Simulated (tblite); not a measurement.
## Run report: C₆H₁₄OSi₂, geometry relaxation (part 1 of 4)

The run: geometry relaxation of C₆H₁₄OSi₂. Method and program: GFN2-xTB geometry optimisation, gas phase (tblite 0.8.0).

It belongs to a series of runs on one base structure; here: constitutional isomer.

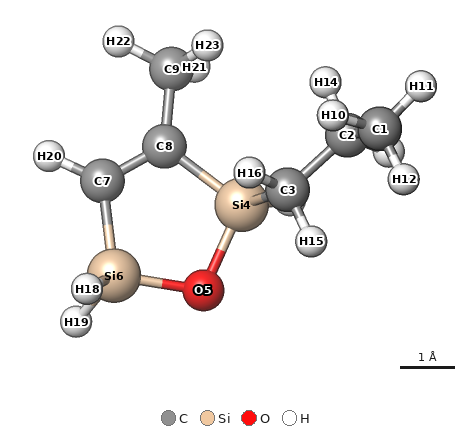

Fig. 1: The structure as given in the input (ball-and-stick view, seen at a tilt; atoms are numbered from 1 in the order of the input). Bond lengths as drawn: C–C 1.33 to 1.53 Å, C–H 1.09 to 1.14 Å, C–Si 1.83 to 1.85 Å, H–Si 1.46 to 1.48 Å and O–Si 1.70 to 1.75 Å.

The input:
```
{"job": {"kind": "relax", "xc": "GFN2-xTB", "basis": "xTB"}, "charge": 0, "multiplicity": 1}
C      3.422600     0.106700     0.413000
C      2.164600     0.230400    -0.454400
C      1.122200    -0.670000     0.162600
Si    -0.485100    -0.651200    -0.760700
O     -1.278800    -2.162800    -0.387800
Si    -2.546700    -1.743300     0.658800
C     -2.684800     0.074900     0.496200
C     -1.679100     0.606300    -0.183400
C     -1.532900     2.057200    -0.478100
H      3.089100     0.353000     1.472000
H      4.193800     0.808400     0.053900
H      3.813700    -0.905300     0.384900
H      2.393500    -0.059500    -1.480300
H      1.854500     1.272700    -0.377900
H      1.511600    -1.705700     0.147000
H      0.994400    -0.384900     1.232700
H     -0.325100    -0.511200    -2.212600
H     -2.289100    -2.111200     2.066500
H     -3.766900    -2.395200     0.186500
H     -3.516900     0.647800     0.941100
H     -1.700300     2.187400    -1.556600
H     -2.263600     2.659800     0.108400
H     -0.495400     2.322500    -0.148800
```

The first line tells a small driver script what to run in tblite; the rest is the geometry in Å.

Command:
```bash
OMP_NUM_THREADS=1 python <driver script> task.json out
```

The program's output:
```
step      E/eV     max force
  0    -749.64618    2.640
  1    -749.93680    1.628
  2    -750.05129    0.617
  3    -750.09904    0.720
  4    -750.17383    0.487
  5    -750.20121    0.480
  6    -750.22248    0.335
  7    -750.24076    0.361
  8    -750.25481    0.289
  9    -750.26581    0.273
 10    -750.27518    0.220
 11    -750.28382    0.216
 12    -750.29099    0.190
 13    -750.29573    0.123
 14    -750.29842    0.097
 15    -750.30041    0.113
 16    -750.30235    0.112
 17    -750.30422    0.087
 18    -750.30586    0.083
 19    -750.30709    0.064
 20    -750.30796    0.070
 21    -750.30871    0.057
 22    -750.30949    0.072
 23    -750.31036    0.079
 24    -750.31125    0.064
 25    -750.31210    0.068
 26    -750.31292    0.069
 27    -750.31377    0.070
 28    -750.31463    0.066
 29    -750.31548    0.066
 30    -750.31633    0.070
 31    -750.31722    0.066
 32    -750.31809    0.071
 33    -750.31888    0.064
 34    -750.31962    0.066
 35    -750.32041    0.084
 36    -750.32132    0.084
 37    -750.32225    0.065
 38    -750.32310    0.057
 39    -750.32396    0.076
 40    -750.32500    0.093
 41    -750.32631    0.097
 42    -750.32774    0.087
 43    -750.32907    0.072
 44    -750.33026    0.082
 45    -750.33132    0.093
 46    -750.33223    0.062
 47    -750.33300    0.066
 48    -750.33369    0.060
 49    -750.33442    0.085
 50    -750.33520    0.090
 51    -750.33594    0.060
 52    -750.33657    0.056
 53    -750.33712    0.057
 54    -750.33764    0.044
 55    -750.33813    0.055
 56    -750.33857    0.053
 57    -750.33901    0.047
 58    -750.33948    0.052
 59    -750.33990    0.036
 60    -750.34024    0.044
 61    -750.34059    0.045
 62    -750.34094    0.043
 63    -750.34133    0.047
 64    -750.34169    0.046
 65    -750.34202    0.045
 66    -750.34233    0.042
 67    -750.34270    0.051
 68    -750.34315    0.056
 69    -750.34365    0.060
 70    -750.34415    0.046
 71    -750.34465    0.050
 72    -750.34513    0.053
 73    -750.34552    0.039
 74    -750.34583    0.037
 75    -750.34611    0.037
 76    -750.34637    0.035
 77    -750.34657    0.025
 78    -750.34672    0.022
 79    -750.34685    0.022
 80    -750.34697    0.023
 81    -750.34706    0.021
 82    -750.34713    0.020
 83    -750.34719    0.019
 84    -750.34726    0.017
 85    -750.34732    0.015
 86    -750.34736    0.013
 87    -750.34740    0.013
 88    -750.34744    0.014
 89    -750.34748    0.015
 90    -750.34752    0.012
 91    -750.34755    0.012
 92    -750.34757    0.011
 93    -750.34761    0.015
 94    -750.34765    0.016
 95    -750.34769    0.013
 96    -750.34772    0.013
 97    -750.34776    0.013
 98    -750.34782    0.017
 99    -750.34789    0.019
100    -750.34796    0.014
101    -750.34800    0.011
102    -750.34802    0.009
```

Trajectory as extended XYZ (Å, eV, eV/Å), 36 of the 103 frames kept, from step=0 to step=102:
```
23
Properties=species:S:1:pos:R:3:forces:R:3 step=0 energy=-749.64618
C     3.4226    0.1067    0.4130   -0.2630   0.7100   0.6010
C     2.1646    0.2304   -0.4544    0.7480   0.0070   0.7210
C     1.1222   -0.6700    0.1626    0.3180  -0.5520   0.6430
Si   -0.4851   -0.6512   -0.7607   -0.0790  -2.2540  -0.8930
O    -1.2788   -2.1628   -0.3878   -0.4600   2.5000   0.7140
Si   -2.5467   -1.7433    0.6588    0.1350  -1.8820  -0.1600
C    -2.6848    0.0749    0.4962   -0.9020   0.6650   0.5580
C    -1.6791    0.6063   -0.1834   -0.8120   0.9860   0.2860
C    -1.5329    2.0572   -0.4781    0.3030   0.3230   0.6230
H     3.0891    0.3530    1.4720    0.8620  -0.2230  -1.1780
H     4.1938    0.8084    0.0539   -0.2530  -0.3120   0.4360
H     3.8137   -0.9053    0.3849    0.0390   0.0320   0.0790
H     2.3935   -0.0595   -1.4803   -0.1990   0.1970   0.0340
H     1.8545    1.2727   -0.3779   -0.1560  -0.0160  -0.4450
H     1.5116   -1.7057    0.1470   -0.1460   0.3990   0.1410
H     0.9944   -0.3849    1.2327    0.0150  -0.2420  -0.6310
H    -0.3251   -0.5112   -2.2126   -0.0380  -0.2680  -0.0150
H    -2.2891   -2.1112    2.0665    0.1910  -0.0320  -0.2990
H    -3.7669   -2.3952    0.1865    0.1380  -0.1080  -0.1200
H    -3.5169    0.6478    0.9411    0.5800  -0.1400  -0.3470
H    -1.7003    2.1874   -1.5566    0.3470   0.3280   0.4470
H    -2.2636    2.6598    0.1084    0.4940  -0.3310  -0.5310
H    -0.4954    2.3225   -0.1488   -0.8620   0.2130  -0.6640
23
Properties=species:S:1:pos:R:3:forces:R:3 step=3 energy=-750.09904
C     3.4267    0.1186    0.4234    0.0900  -0.0700  -0.1580
C     2.1835    0.2299   -0.4295   -0.1410   0.0020  -0.0620
C     1.1284   -0.6850    0.1695   -0.0400  -0.0130  -0.2070
Si   -0.4917   -0.7098   -0.7868    0.1480   0.7040  -0.0360
O    -1.3012   -2.0629   -0.3577   -0.2690  -0.0480   0.1690
Si   -2.5586   -1.7919    0.6632   -0.4920   0.2770   0.2710
C    -2.7058    0.0712    0.5135    0.1790  -0.0770  -0.0830
C    -1.7001    0.6163   -0.1751   -0.0860  -0.4210   0.0920
C    -1.5292    2.0641   -0.4637   -0.0980  -0.2390   0.0220
H     3.1303    0.3494    1.4380    0.3090   0.1080   0.2580
H     4.1893    0.8003    0.0762    0.2470   0.1470   0.0910
H     3.8138   -0.8949    0.3909    0.1000  -0.0490   0.0420
H     2.3840   -0.0476   -1.4695   -0.0280   0.0840   0.1380
H     1.8454    1.2686   -0.4017   -0.1010  -0.0620  -0.1660
H     1.5133   -1.7010    0.1581    0.1420  -0.1590   0.1360
H     0.9908   -0.3966    1.2130   -0.1430  -0.1010  -0.0130
H    -0.3271   -0.5310   -2.2211   -0.0320  -0.3240  -0.2220
H    -2.2747   -2.1186    2.0535    0.2350  -0.2280   0.0140
H    -3.7656   -2.4105    0.1739   -0.1170  -0.3610  -0.2530
H    -3.5074    0.6543    0.9354   -0.0710   0.1360   0.0690
H    -1.6797    2.2075   -1.5317    0.1580   0.2270   0.0030
H    -2.2477    2.6554    0.0897   -0.1000   0.1960   0.0390
H    -0.5215    2.3411   -0.1785    0.1120   0.2720  -0.1430
23
Properties=species:S:1:pos:R:3:forces:R:3 step=6 energy=-750.22248
C     3.4418    0.1226    0.4185    0.0960   0.0860   0.1370
C     2.1819    0.2308   -0.4213    0.1190   0.0040  -0.0210
C     1.1311   -0.6980    0.1567    0.0180  -0.0280   0.0540
Si   -0.4890   -0.6795   -0.8015   -0.1250  -0.2440   0.0340
O    -1.3403   -2.0087   -0.3240   -0.0030  -0.0930  -0.0360
Si   -2.6184   -1.7896    0.6902    0.0030   0.0090  -0.0770
C    -2.7178    0.0652    0.5253    0.0020   0.2580  -0.0520
C    -1.7097    0.5985   -0.1690   -0.0900   0.3190   0.0480
C    -1.5361    2.0500   -0.4537    0.0360   0.3130  -0.0650
H     3.1902    0.3596    1.4492    0.0860   0.0300   0.1020
H     4.2160    0.8115    0.0959    0.0740  -0.0120  -0.1040
H     3.8269   -0.8952    0.3968    0.0590   0.0600  -0.0640
H     2.3790   -0.0352   -1.4563    0.1110  -0.0940  -0.1380
H     1.8267    1.2617   -0.4307   -0.0630   0.0330   0.1000
H     1.5292   -1.7142    0.1779    0.0050  -0.0010  -0.0440
H     0.9696   -0.4155    1.1990   -0.1170  -0.0320   0.0200
H    -0.3329   -0.5837   -2.2537   -0.0630  -0.2330  -0.0010
H    -2.2386   -2.1533    2.0510    0.0360  -0.1740  -0.0010
H    -3.7789   -2.4643    0.1365    0.0110  -0.1730  -0.0660
H    -3.5063    0.6726    0.9392   -0.0670   0.1350   0.0790
H    -1.6531    2.2415   -1.5192   -0.0900  -0.0640  -0.0810
H    -2.2496    2.6718    0.0840   -0.0330  -0.0360   0.0450
H    -0.5263    2.3785   -0.2079   -0.0040  -0.0630   0.1320
23
Properties=species:S:1:pos:R:3:forces:R:3 step=9 energy=-750.26581
C     3.4583    0.1342    0.4290   -0.0010  -0.0060  -0.0760
C     2.1921    0.2317   -0.4209    0.0070  -0.0320   0.0850
C     1.1339   -0.7043    0.1550   -0.0490   0.0430  -0.0720
Si   -0.5030   -0.6864   -0.8003    0.0100  -0.0680  -0.0050
O    -1.3573   -2.0081   -0.3169   -0.0510   0.0310  -0.0140
Si   -2.6433   -1.7805    0.6922    0.0510   0.0090  -0.0240
C    -2.7262    0.0927    0.5261   -0.0470  -0.0560   0.0380
C    -1.7156    0.6251   -0.1666    0.0590  -0.0750  -0.0760
C    -1.5360    2.0773   -0.4577   -0.0260  -0.0360  -0.0050
H     3.2240    0.3686    1.4689    0.0500   0.0100  -0.1100
H     4.2372    0.8155    0.0890   -0.0550  -0.0420  -0.0290
H     3.8413   -0.8874    0.3912    0.0280   0.1410   0.0080
H     2.3930   -0.0418   -1.4635    0.0730   0.0220   0.1960
H     1.8140    1.2595   -0.4278    0.0760  -0.0960   0.0520
H     1.5360   -1.7198    0.1793   -0.0350   0.0340  -0.0500
H     0.9463   -0.4269    1.1962    0.0090  -0.0080  -0.0310
H    -0.3450   -0.6375   -2.2641   -0.0970  -0.1780   0.1810
H    -2.2222   -2.1899    2.0463   -0.1230  -0.0210  -0.2430
H    -3.7798   -2.5071    0.1147    0.1870   0.0510   0.0820
H    -3.5143    0.6978    0.9513   -0.0050   0.1050   0.0260
H    -1.6557    2.2480   -1.5278   -0.0510   0.0350   0.0220
H    -2.2575    2.6791    0.0893    0.0010   0.0960  -0.0240
H    -0.5250    2.3872   -0.1999   -0.0130   0.0430   0.0710
23
Properties=species:S:1:pos:R:3:forces:R:3 step=12 energy=-750.29099
C     3.4681    0.1427    0.4285   -0.0100  -0.0190   0.0010
C     2.1987    0.2280   -0.4094   -0.0770   0.0010   0.0110
C     1.1306   -0.7051    0.1483    0.0110  -0.0350   0.0620
Si   -0.5115   -0.6984   -0.7974    0.0130   0.1690   0.0860
O    -1.3736   -2.0058   -0.3157    0.0410  -0.0540  -0.0550
Si   -2.6534   -1.7706    0.6881   -0.0240   0.1290  -0.0460
C    -2.7343    0.1083    0.5290    0.0250  -0.0060  -0.0050
C    -1.7190    0.6326   -0.1709   -0.0630  -0.0830   0.0280
C    -1.5388    2.0904   -0.4589   -0.0260  -0.1350   0.0660
H     3.2528    0.3771    1.4682   -0.0100   0.0540   0.0170
H     4.2446    0.8152    0.0776   -0.0190   0.0960  -0.0820
H     3.8573   -0.8686    0.3883    0.0830  -0.1290   0.0170
H     2.4135   -0.0442   -1.4447    0.0340  -0.0020   0.0180
H     1.8158    1.2486   -0.4179    0.0390   0.0790   0.0270
H     1.5346   -1.7188    0.1723   -0.0420  -0.0240  -0.0410
H     0.9323   -0.4355    1.1895    0.0390   0.0070   0.0020
H    -0.3670   -0.6998   -2.2497   -0.0600  -0.1200  -0.0520
H    -2.2282   -2.2184    2.0130   -0.0620  -0.0200   0.0210
H    -3.7562   -2.5291    0.1108   -0.0010   0.0270   0.0020
H    -3.5167    0.7271    0.9612    0.1300  -0.0400  -0.0610
H    -1.6642    2.2576   -1.5297    0.0260   0.0600   0.0680
H    -2.2613    2.6955    0.0882    0.0280   0.0160  -0.0530
H    -0.5288    2.3983   -0.1857   -0.0750   0.0280  -0.0330
23
Properties=species:S:1:pos:R:3:forces:R:3 step=15 energy=-750.30041
C     3.4728    0.1426    0.4279    0.0350  -0.0120   0.0150
C     2.1971    0.2270   -0.4034    0.0560   0.0130   0.0010
C     1.1294   -0.7069    0.1505    0.0110   0.0190   0.0160
Si   -0.5131   -0.6923   -0.7913    0.0150  -0.0380  -0.0560
O    -1.3755   -2.0064   -0.3202    0.0170   0.0480   0.0060
Si   -2.6561   -1.7604    0.6818    0.0310  -0.1080  -0.0080
C    -2.7356    0.1108    0.5303    0.0200  -0.0200  -0.0100
C    -1.7230    0.6306   -0.1717    0.0350   0.0550  -0.0050
C    -1.5428    2.0856   -0.4546   -0.0070   0.0700  -0.0110
H     3.2623    0.3852    1.4676    0.0150   0.0190   0.0000
H     4.2417    0.8226    0.0653   -0.0650   0.0100  -0.0360
H     3.8701   -0.8702    0.3895    0.0130   0.0150   0.0200
H     2.4235   -0.0451   -1.4354   -0.0330   0.0030  -0.0340
H     1.8213    1.2517   -0.4108    0.0250   0.0210   0.0200
H     1.5293   -1.7217    0.1650   -0.0320  -0.0310  -0.0160
H     0.9322   -0.4378    1.1899    0.0390  -0.0100   0.0700
H    -0.3819   -0.7349   -2.2462   -0.0360  -0.0600  -0.0170
H    -2.2389   -2.2293    2.0014   -0.0440   0.0120   0.0500
H    -3.7477   -2.5324    0.1100   -0.0730   0.0220  -0.0430
H    -3.5070    0.7360    0.9601   -0.0090   0.0160   0.0110
H    -1.6648    2.2660   -1.5229    0.0230   0.0000   0.0020
H    -2.2608    2.7024    0.0831   -0.0430  -0.0260   0.0240
H    -0.5372    2.4039   -0.1828    0.0050  -0.0160  -0.0010
23
Properties=species:S:1:pos:R:3:forces:R:3 step=17 energy=-750.30422
C     3.4773    0.1412    0.4292   -0.0160   0.0250  -0.0260
C     2.1998    0.2279   -0.4013    0.0150  -0.0250   0.0140
C     1.1304   -0.7065    0.1541    0.0010   0.0310  -0.0210
Si   -0.5122   -0.6898   -0.7924    0.0370  -0.0220  -0.0420
O    -1.3735   -2.0044   -0.3225   -0.0040   0.0080   0.0320
Si   -2.6547   -1.7636    0.6779   -0.0100  -0.0660   0.0250
C    -2.7336    0.1102    0.5295    0.0090  -0.0290   0.0020
C    -1.7224    0.6332   -0.1717    0.0510  -0.0100  -0.0280
C    -1.5452    2.0879   -0.4529    0.0070   0.0460  -0.0160
H     3.2666    0.3909    1.4681    0.0380  -0.0080  -0.0260
H     4.2347    0.8281    0.0560   -0.0100  -0.0250   0.0020
H     3.8775   -0.8721    0.3920   -0.0060   0.0840   0.0220
H     2.4246   -0.0453   -1.4353   -0.0480   0.0280   0.0240
H     1.8263    1.2562   -0.4058    0.0470  -0.0690   0.0120
H     1.5237   -1.7257    0.1602   -0.0230   0.0340   0.0050
H     0.9365   -0.4394    1.1966    0.0430  -0.0340   0.0040
H    -0.3915   -0.7547   -2.2479   -0.0150  -0.0320  -0.0020
H    -2.2478   -2.2324    2.0029   -0.0400   0.0210   0.0090
H    -3.7517   -2.5310    0.1056   -0.0380   0.0370  -0.0370
H    -3.5018    0.7393    0.9595   -0.0250  -0.0090   0.0200
H    -1.6627    2.2698   -1.5195   -0.0030   0.0010  -0.0610
H    -2.2643    2.7025    0.0828   -0.0660   0.0000   0.0510
H    -0.5408    2.4048   -0.1823    0.0580   0.0140   0.0370
23
Properties=species:S:1:pos:R:3:forces:R:3 step=20 energy=-750.30796
C     3.4808    0.1434    0.4284   -0.0020   0.0240  -0.0090
C     2.2031    0.2258   -0.3974   -0.0290  -0.0100  -0.0040
C     1.1311   -0.7044    0.1560   -0.0150  -0.0170  -0.0070
Si   -0.5091   -0.6895   -0.7961   -0.0260  -0.0030   0.0230
O    -1.3722   -2.0019   -0.3206    0.0090  -0.0340   0.0390
Si   -2.6565   -1.7698    0.6758   -0.0290   0.0640  -0.0040
C    -2.7300    0.1085    0.5285    0.0190   0.0090  -0.0090
C    -1.7193    0.6350   -0.1738   -0.0140  -0.0120  -0.0090
C    -1.5468    2.0941   -0.4521    0.0100  -0.0310   0.0040
H     3.2768    0.3968    1.4666    0.0150   0.0110   0.0040
H     4.2291    0.8322    0.0458    0.0580   0.0060  -0.0020
H     3.8861   -0.8657    0.3965    0.0160   0.0120   0.0010
H     2.4217   -0.0429   -1.4327   -0.0180   0.0010  -0.0060
H     1.8358    1.2542   -0.3990   -0.0060  -0.0050   0.0090
H     1.5162   -1.7262    0.1557    0.0160   0.0130   0.0040
H     0.9445   -0.4454    1.2023    0.0080  -0.0170  -0.0270
H    -0.4034   -0.7820   -2.2505    0.0140  -0.0050  -0.0080
H    -2.2613   -2.2355    2.0048   -0.0310   0.0070   0.0060
H    -3.7592   -2.5267    0.0963   -0.0060   0.0430  -0.0250
H    -3.4975    0.7411    0.9606    0.0190  -0.0600  -0.0050
H    -1.6608    2.2750   -1.5212   -0.0060   0.0100   0.0120
H    -2.2733    2.7022    0.0865    0.0200  -0.0330  -0.0110
H    -0.5406    2.4085   -0.1774   -0.0230   0.0270   0.0240
```

The GFN2-xTB geometry optimisation behind this (23 atoms in its input) took 5.3 s of wall time on one thread of Intel Xeon at 2.5 GHz, with a peak memory of 0.18 GiB. The host was shared with other jobs, which can slow a run.
